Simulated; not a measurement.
**FH2NSn (SMILES [NH2][Sn][F]): density, localisation and related maps**

The calculation's input:

```
crystal:
  periodic: [false, false, false]
  atoms:
    - { symbol: "N", position_ang: [-0.6878, 0.5717, -0.3355] }
    - { symbol: Sn, position_ang: [0.0037, -0.3588, 1.3093] }
    - { symbol: F, position_ang: [1.5476, -1.3777, 0.793] }
    - { symbol: H, position_ang: [0.1143, 1.2162, -0.7265] }
    - { symbol: H, position_ang: [-0.9279, -0.125, -1.0818] }
basis:
  gaussian: { orbitals: def2-SVP }
hamiltonian:
  xc: pbe
  dispersion: d4
relax:
  f_tol: 0.02
  max_steps: 40
scf:
  lower_state_search: "off"
output:
  orbitals: {}
```

Command:

```sh
dft run input.yaml --threads 1 --pin off --max-ram 2048MiB --backend cpu --events-out ev --progress --plain --runs-dir out
```

The fields are those of the relaxed geometry.

Core potentials replace the inner electrons of Sn.

The calculation used an electronic-structure code, RKS PBE-D4/def2-SVP.

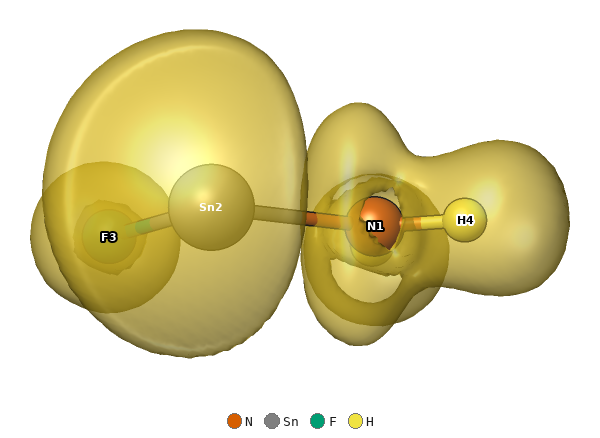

Figure 1. Isosurface of the electron localisation function at 0.75 (yellow), seen from one side. Core shells and regions of very low density are left out.

> What do the ELF domains correspond to?

At this value the surface marks out one lobe on Sn, pointing away from the bonds (lone pairs), one region wrapped around F (its valence shell) and one joined region spread over several atoms (H, N), in which their bonds and any lone pairs are merged. Along the contacts the grid gives the following. Sn–F (1.99 Å): the ELF peaks at about 0.80 in the valence shell of F, 0.5 Å from its nucleus, and drops to about 0.10 between the two atoms. Sn–N (2.05 Å): the ELF peaks at about 0.90 in the valence shell of N, 0.6 Å from its nucleus, and drops to about 0.15 between the two atoms.

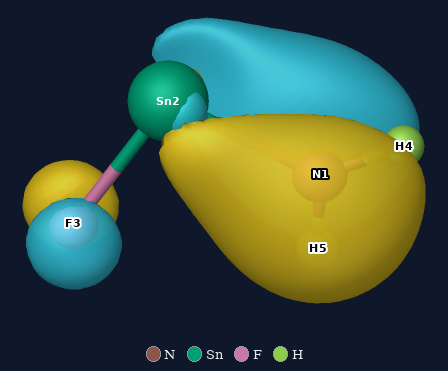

Figure 2. The HOMO at ±0.1 Å⁻³ᐟ² (yellow and cyan are the two phases), seen at a tilt.

> Describe this orbital and give its energy.

It lies mainly on N1 (about 70 %) and Sn2 (about 15 %); it changes sign across the molecular plane (π type). Its energy is −5.88 eV.

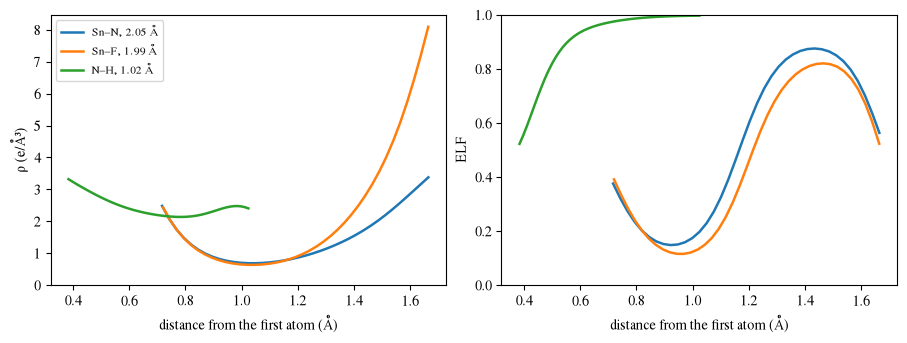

Figure 3. Electron density and ELF along straight lines between neighbouring atoms. The curves leave out the atomic cores.

> Compare the contacts.

Sn–N (2.05 Å): ρ at the midpoint is about 0.69 e/Å³; the ELF peaks at about 0.90 in the valence shell of N, 0.6 Å from its nucleus, and drops to about 0.15 between the two atoms.
Sn–F (1.99 Å): ρ is about 0.65 e/Å³ halfway; the ELF peaks at about 0.80 in the valence shell of F, 0.5 Å from its nucleus, and drops to about 0.10 between the two atoms.
N–H (1.02 Å): the density is about 2.7 e/Å³ at the midpoint; the ELF climbs to about 1 towards the hydrogen, as it does in any bond to H (an ordinary covalent bond to hydrogen).

Time and hardware: the PBE-D4/def2-SVP relaxation behind this (5 atoms in its input) took 14 s (wall time) on one thread of Intel Xeon Platinum 8375C (Ice Lake). The host was shared, so the time is rough. The program was a development build.
